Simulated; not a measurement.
# InAs monolayer: modes against biaxial strain in the plane of the sheet, part 2 of 3

Aim: how do the optical modes of InAs monolayer shift and split under this strain?

DFT PBE, scalar-relativistic, plane waves, PAW; PAW set soft_1.

So far: The structure; Relaxation.

### Step 3. Tight relaxation

Phonons need small forces and stress, so the relaxation is finished with tight tolerances on 9×9×1 k points.

input.yaml

```yaml
crystal:
  lattice:
    - [4.3603600456, 0.0, 0.0]
    - [-2.1801800228, 3.7761825691, 0.0]
    - [0.0, 0.0, 25.0]
  atoms:
    - { symbol: In, position: [0.3333333333, 0.6666666667, 0.4131041038] }
    - { symbol: As, position: [0.6666666667, 0.3333333333, 0.3868958962] }
  periodic: [true, true, false]
kpoints:
  mp_grid: { grid: [9, 9, 1] }
hamiltonian:
  xc: pbe
  pseudopotentials: { kind: paw, paw: { folder: soft_1 } }
scf:
  occupations: { method: fixed }
output:
  forces: true
  stress: true
  eigenvalues: true
  write_density: true
  write_potential: true
  elf: true
  volumetric_format: npy
relax:
  adjacent_minimum: "off"
  f_tol: 0.001
  max_steps: 60
  cell: { stress_2d_tol: 0.002 }
```

Launch:

```console
> dft run input.yaml --threads 8 --pin off --max-ram 16384MiB --backend cpu --events-out ev --progress --plain --runs-dir out
```

Numbers of over 12 decimals in the logs are rounded to 6 here.

The log of the run:

```text
[...]
Crystal: 2 atoms, lattice volume = 411.638 Å³
Basis set: ecut = 420 eV, 8081 PW (Γ), exchange–correlation on 60×60×360 points (8 copies of the dense FFT grid, shifted against one another)
Bands: 18, of which v1, the nominal top of the filled ones, is band 14 counted from 1 (13 counted from 0)
Symmetry: 6 space group operations
[...]
k-points: 12 of 81 (time reversal used)
[...]
° read free of the cell's end (the report's vacuum.weakly_bound_levels)
--- Relaxed structure (3 steps of the walk, 3 accepted, 1 SCFs on fresh bases) ---
[...]
cell:  # Å, volume = 411.7309 Å³
    - [4.360853, 0, 0]
    - [-2.180426, 3.776609, 0]
    - [0, 0, 25.0]
  atoms:
    - { symbol: In, position: [0.333333, 0.666667, 0.413127] }
    - { symbol: As, position: [0.666667, 0.333333, 0.386873] }
[key lines of the parts left out:]
SCF converged after 7 iterations
Free energy (F): -10453.740447 eV
Fermi energy:    -5.039181 eV
P = ½ c Tr σ = 0.0012 N/m
```

Wall time 4.1 s (8 threads of INTEL XEON PLATINUM 8581C at 2.30GHz (Emerald Rapids), shared host); peak memory 0.95 GiB.

Little changed from the start: no atom moved by 0.005 Å and no cell edge by 0.1 %.

This step gave:

| Quantity | Value |
| --- | --- |
| gap on the k-mesh | 0.7909 eV |
| area per atom | 8.235 Å² |

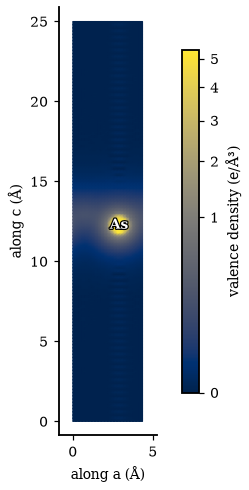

Valence density in the ac plane at fractional y = 0.333, with atoms of As within 0.2 Å of it. It is the smooth field of the valence electrons, not physical close to the nuclei. The colour scale is stretched toward low values.

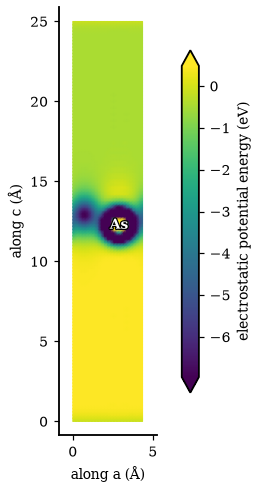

Electrostatic potential energy in the ac plane at fractional y = 0.333, with atoms of As within 0.2 Å of it. With pseudopotentials it is smooth inside the atoms' cores, unlike the true potential.

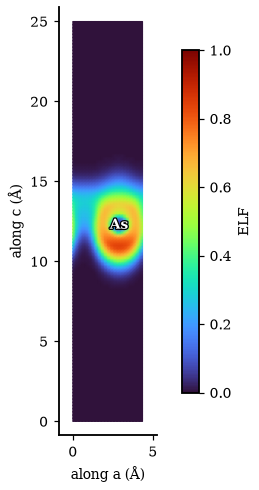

ELF in the ac plane at fractional y = 0.333, with atoms of As within 0.2 Å of it. It is the smooth field of the valence electrons, not physical close to the nuclei.

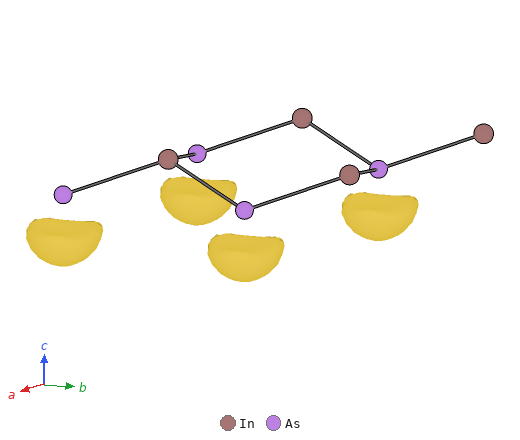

Surface of ELF = 0.76. 2×2×1 cells are drawn.

The largest force component left is 0.11 meV/Å, within the tolerances set.

### Step 4. Modes at rest

The force constants come from the linear response of the density to a displacement.

The modes at rest are the reference of the series.

input.yaml, the sections that differ from step 3:

```yaml
crystal:
  lattice:
    - [4.3608525698, 0.0, 0.0]
    - [-2.1804262849, 3.7766091076, 0.0]
    - [0.0, 0.0, 25.0]
  atoms:
    - { symbol: In, position: [0.3333333333, 0.6666666667, 0.4131271892] }
    - { symbol: As, position: [0.6666666667, 0.3333333333, 0.3868728108] }
  periodic: [true, true, false]
output:
  eigenvalues: true
phonons:
  method: dfpt
# kpoints, hamiltonian, scf: as in step 3
# relax: removed
```

The log of the run:

```text
[...]
Crystal: 2 atoms, lattice volume = 411.731 Å³
Basis set: ecut = 420 eV, 8105 PW (Γ), exchange–correlation on 60×60×360 points (8 copies of the dense FFT grid, shifted against one another)
Bands: 18, of which v1, the nominal top of the filled ones, is band 14 counted from 1 (13 counted from 0)
Symmetry: 6 space group operations
k-points: 25 of 81 (irreducible under 2 space group operations, time reversal used)
[...]
SCF iter   1: F=—  HF=-10454.174548 eV  |F-HF|=—  |Δ(HF+E_count)|=         —  Δρ=1.25e-2  dr2=1.77e0  ethr=3.10e-3  ⟨swp⟩=5.7  Hψ=2287  notcnv=0  defer=48
[...]
SCF iter  12: F=-10453.740447 eV  HF=-10453.740447 eV  |F-HF|=2.91e-11  |Δ(HF+E_count)|=  2.91e-11  Δρ=4.24e-8  dr2=3.98e-11  ethr=1.00e-12  ⟨swp⟩=8.0  Hψ=2246  notcnv=0
SCF 1 converged in 12 iterations: F = -10453.740447 eV  dr2 = 3.98e-11
[...]
DFPT response loops at Γ: preconditioner auto → none (the input reference at scf.mixing.eps_inf says where Resta's filter doesn't serve); β = 0.50; Broyden in place of MSR1
SCF converged after 12 iterations
Free energy (F): -10453.740447 eV
[...]
Internal energy: -10453.740447 eV  (E = F + TS)
E sigma→0 (E₀):  -10453.740447 eV
Fermi energy:    -5.039179 eV
[...]
--- Band table (eV; the first three rows and the last of 25) ---
  k-point 0: bands = [... 10 lower, -15.3721, -7.2620, -5.0472, -5.0472, -4.2482, -1.7963 (-1.7964°), -0.2466, -0.0640]
  k-point 1: bands = [... 10 lower, -15.2803, -7.4081, -5.8771, -5.2349, -3.3641, -1.6818 (-1.6818°), -0.3399, -0.1147]
  k-point 2: bands = [... 10 lower, -15.0228, -8.1994, -6.1607, -5.6372, -2.8160, -1.6682 (-1.6682°), -0.2320, 0.2612]
  k-point 24: bands = [... 10 lower, -14.4883, -9.4847, -6.8639, -5.5691, -2.7684, -0.6034 (-0.6034°), -0.1278, 0.8770]
  ° read free of the cell's end (the report's vacuum.weakly_bound_levels)
--- Phonons (Γ-DFPT): 4 representative perturbations + reference, on 25 of 81 k-points (Σ response iterations 18) ---
  k mesh reduced under 2 symmetry operations, with k and −k counted as one. Each operation leaves every solved perturbation unchanged. A smaller set is not used because it would not reduce the number of displacements times k-points to solve
  ASR residual: 8.628e-5 → 0.000e0 eV/Å²; symmetrization residual: 9.154e-5 eV/Å²
  ASR residual per site (eV/Å²): 2.18e-5 8.63e-5
  Γ frequencies (cm⁻¹): 0.00 0.00 0.00 120.00 222.48 222.48
  non-analytic LO–TO correction: not included (Born effective charges unavailable; polar crystals: no LO–TO splitting at Γ)
```

Wall time 11 s (8 threads); peak memory 1.4 GiB; 69 s of CPU time.

This step gave:

```yaml
sum_rule_residual_before_enforcement: 8.63e-5 eV/Å²
point_group: 3m
highest_optical_mode_at_the_zone_centre_no_lo_to_term: 222.5 cm⁻¹
lowest_optical_zone_centre_mode: 120 cm⁻¹
```

Without the LO-TO term. Patterns of degenerate modes are one choice out of their space. Modes at Γ, with each element's share of the kinetic energy:

```
mode  frequency (cm⁻¹)  symmetry  In %  As %
   1               0.0  acoustic    61    39
   2               0.0  acoustic    61    39
   3               0.0  acoustic    61    39
   4             120.0        A1    39    61
   5             222.5         E    39    61
   6             222.5         E    39    61
```

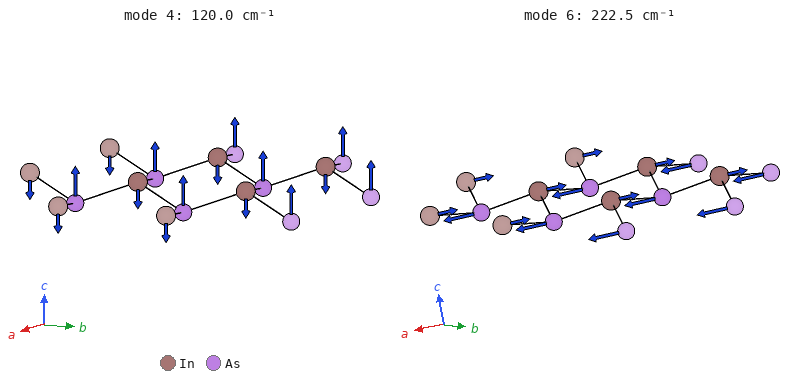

Displacement patterns of modes 4 and 6 at Γ; arrows are exaggerated. 2×2×1 cells are drawn. Some periodic images of atoms are drawn too.

Before it was imposed, the acoustic sum rule was missed by 8.6e-5 eV/Å². Small misses are needed for a sound result but don't prove that mesh and cutoff are converged. The lowest optical mode is real, 120 cm⁻¹.

### Step 5. Relaxation of a member: biaxial strain of +4 % in the plane of the sheet

The cell takes a biaxial strain of +4 % in the plane of the sheet. The cell is held, and the atoms relax in it.

input.yaml, the sections that differ from step 4:

```yaml
crystal:
  lattice:
    - [4.5352866726, 0.0, 0.0]
    - [-2.2676433363, 3.9276734719, 0.0]
    - [0.0, 0.0, 25.0]
  atoms:
    - { symbol: In, position: [0.3333333333, 0.6666666667, 0.41184369] }
    - { symbol: As, position: [0.6666666667, 0.3333333333, 0.38815631] }
  periodic: [true, true, false]
scf:
  occupations: { method: gaussian, width: 0.02 }
output:
  forces: true
  stress: true
  eigenvalues: true
relax:
  adjacent_minimum: "off"
  f_tol: 0.001
  max_steps: 60
# kpoints, hamiltonian: as in step 4
# phonons: removed
```

The log of the run:

```text
[...]
° read free of the cell's end (the report's vacuum.weakly_bound_levels)
--- Relaxed structure (4 steps of the walk, 4 accepted, 0 SCFs on fresh bases) ---
  F+E_penalty+E_count = -10453.66163210 eV   max|allowed force component| = 5.420e-4 eV/Å
  cell:  # Å, volume = 445.3281 Å³
    - [4.535287, 0.0, 0.0]
    - [-2.267643, 3.927673, 0.0]
    - [0.0, 0.0, 25.0]
  atoms:
    - { symbol: In, position: [0.333333, 0.666667, 0.411543] }
    - { symbol: As, position: [0.666667, 0.333333, 0.388457] }
[key lines of the parts left out:]
SCF converged after 4 iterations
Free energy (F): -10453.661632 eV
Fermi energy:    -4.948061 eV
P = ½ c Tr σ = -1.7525 N/m
```

Elapsed: 3.7 s, on 8 threads; peak memory 1 GiB; 25 s of CPU time.

Relaxation path:

```
step  energy less that of the first step (eV)  largest force component (eV/Å)
   1                                   0.0000                          0.0310
   2                                   0.0000                          0.0280
   3                                  -0.0002                          0.0005
   4                                  -0.0002                          0.0005
```

Forces are held to the 6 operations that the run works with; a distortion that breaks them can't arise in this run.

Final coordinates:

```cif
data_structure
_symmetry_space_group_name_H-M 'P 1'
_symmetry_Int_Tables_number 1
_cell_length_a 4.5353
_cell_length_b 4.5353
_cell_length_c 25.0000
_cell_angle_alpha 90.000
_cell_angle_beta 90.000
_cell_angle_gamma 120.000
_cell_volume 445.33
loop_
_atom_site_label
_atom_site_type_symbol
_atom_site_fract_x
_atom_site_fract_y
_atom_site_fract_z
_atom_site_occupancy
In1 In 0.33333 0.66667 0.41154 1
As2 As 0.66667 0.33333 0.38846 1
```

This step gave:

```
gap on the k-mesh : 0.1215 eV
area per atom     : 8.907 Å²
```

The largest force component left is 0.54 meV/Å.

### Step 6. Modes of this member: biaxial strain of +4 % in the plane of the sheet

The zone-centre modes follow for biaxial strain of +4 % in the plane of the sheet.

input.yaml, the sections that differ from step 5:

```yaml
crystal:
  lattice:
    - [4.5352866726, 0.0, 0.0]
    - [-2.2676433363, 3.9276734719, 0.0]
    - [0.0, 0.0, 25.0]
  atoms:
    - { symbol: In, position: [0.3333333333, 0.6666666667, 0.4115428517] }
    - { symbol: As, position: [0.6666666667, 0.3333333333, 0.3884571483] }
  periodic: [true, true, false]
output:
  eigenvalues: true
phonons:
  method: dfpt
# kpoints, hamiltonian, scf: as in step 5
# relax: removed
```

The log of the run:

```text
[...]
Crystal: 2 atoms, lattice volume = 445.328 Å³
Basis set: ecut = 420 eV, 8705 PW (Γ), exchange–correlation on 64×64×360 points (8 copies of the dense FFT grid, shifted against one another)
Bands: 18, of which v1, the nominal top of the filled ones, is band 14 counted from 1 (13 counted from 0)
Symmetry: 6 space group operations
k-points: 25 of 81 (irreducible under 2 space group operations, time reversal used)
[...]
SCF iter   1: F=—  HF=-10454.060501 eV  |F-HF|=—  |Δ(HF+E_count)|=         —  Δρ=1.16e-2  dr2=1.63e0  ethr=3.10e-3  ⟨swp⟩=9.8  Hψ=3117  notcnv=0
[...]
SCF iter  12: F=-10453.661632 eV  HF=-10453.661632 eV  |F-HF|=3.02e-10  |Δ(HF+E_count)|=   1.24e-9  Δρ=1.81e-8  dr2=1.35e-12  ethr=1.00e-12  ⟨swp⟩=12.2  Hψ=2733  notcnv=0
SCF 1 converged in 12 iterations: F = -10453.661632 eV  dr2 = 1.35e-12
[...]
SCF converged after 12 iterations
Free energy (F): -10453.661632 eV
[...]
Internal energy: -10453.661632 eV  (E = F + TS)
E sigma→0 (E₀):  -10453.661632 eV
Entropy (-TS):   -0.000000 eV (-0.000 meV/atom)
Fermi energy:    -4.948057 eV
[...]
--- Band table (eV; the first three rows and the last of 25) ---
  k-point 0: bands = [... 10 lower, -15.1846, -7.1681, -5.3153, -5.3153, -4.8884, -1.6885, -0.4627, -0.4627]
  k-point 1: bands = [... 10 lower, -15.1091, -7.4585, -5.9635, -5.4745, -3.9665, -1.6399 (-1.6399°), -0.6817, -0.1235]
  k-point 2: bands = [... 10 lower, -14.8994, -8.3443, -6.0236, -5.8199, -3.2946, -1.7459 (-1.7458°), -0.5310, 0.1476]
  k-point 24: bands = [... 10 lower, -14.4778, -9.5085, -6.8589, -5.4666, -2.8701, -1.2749, -0.3837, 0.7128]
  ° read free of the cell's end (the report's vacuum.weakly_bound_levels)
[...]
ASR residual: 4.929e-5 → 0.000e0 eV/Å²; symmetrization residual: 1.823e-5 eV/Å²
  ASR residual per site (eV/Å²): 1.84e-5 4.93e-5
  Γ frequencies (cm⁻¹): 0.00 0.00 0.00 111.01 192.36 192.36
[...]
```

Elapsed: 9.3 s, on 8 threads; peak memory 1.5 GiB.

Numbers from this step:

* sum-rule residual before enforcement: 4.93e-5 eV/Å²
* highest optical mode at the zone centre (no LO-TO term): 192.4 cm⁻¹
* lowest optical zone-centre mode: 111.0 cm⁻¹

Without the LO-TO term. Patterns of degenerate modes are one choice out of their space. The modes at Γ (shares of kinetic energy by element, %):

```
mode  frequency (cm⁻¹)  symmetry  In %  As %
   1               0.0  acoustic    61    39
   2               0.0  acoustic    61    39
   3               0.0  acoustic    61    39
   4             111.0        A1    39    61
   5             192.4         E    39    61
   6             192.4         E    39    61
```

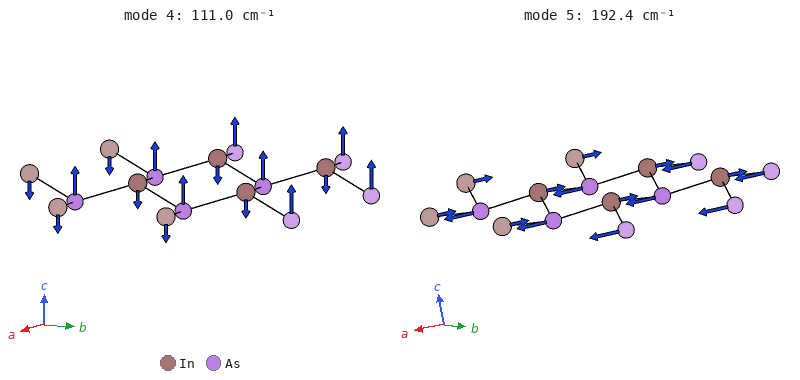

Displacement patterns of modes 4 and 5 at Γ; arrows are exaggerated. 2×2×1 cells are drawn. Some periodic images of atoms are drawn too.

The lowest optical mode is real, 111 cm⁻¹, and the highest lies at 192.4 cm⁻¹.

### Step 7. Relaxation of a member: biaxial strain of -3 % in the plane of the sheet

The cell takes a biaxial strain of -3 % in the plane of the sheet. The cell is held, and the atoms relax in it.

input.yaml, the sections that differ from step 6:

```yaml
crystal:
  lattice:
    - [4.2300269927, 0.0, 0.0]
    - [-2.1150134963, 3.6633108343, 0.0]
    - [0.0, 0.0, 25.0]
  atoms:
    - { symbol: In, position: [0.3333333333, 0.6666666667, 0.4142828728] }
    - { symbol: As, position: [0.6666666667, 0.3333333333, 0.3857171272] }
  periodic: [true, true, false]
output:
  forces: true
  stress: true
  eigenvalues: true
relax:
  adjacent_minimum: "off"
  f_tol: 0.001
  max_steps: 60
# kpoints, hamiltonian, scf: as in step 6
# phonons: removed
```

The log of the run:

```text
[...]
Crystal: 2 atoms, lattice volume = 387.398 Å³
Basis set: ecut = 420 eV, 7553 PW (Γ), exchange–correlation on 60×60×360 points (8 copies of the dense FFT grid, shifted against one another)
Bands: 18, of which v1, the nominal top of the filled ones, is band 14 counted from 1 (13 counted from 0)
Symmetry: 6 space group operations
[...]
--- Relaxed structure (4 steps of the walk, 4 accepted, 0 SCFs on fresh bases) ---
  F+E_penalty+E_count = -10453.68950350 eV   max|allowed force component| = 8.283e-4 eV/Å
  cell:  # Å, volume = 387.3976 Å³
    - [4.230027, -2.8867592274550098e-11, 0.0]
    - [-2.115013, 3.663311, 0.0]
    - [0.0, 0.0, 25.0]
  atoms:
    - { symbol: In, position: [0.333333, 0.666667, 0.414950] }
    - { symbol: As, position: [0.666667, 0.333333, 0.385050] }
[key lines of the parts left out:]
SCF converged after 4 iterations
Free energy (F): -10453.689503 eV
Fermi energy:    -4.174847 eV
P = ½ c Tr σ = 1.7375 N/m
```

Run time: 3.5 s. Hardware: 8 threads; peak memory 0.9 GiB; 23 s of CPU time.

[end of part 2 of 3]

[Logs are printed without paths, hosts, clocks, repeated set-up lines and the standing remarks that a program may print on its own settings, such as how far it seeks lower states.]

[Hosts, paths, dates, database ids (printed as entryN), source tags and the programs' standing remarks are cut or masked in the printed files.]
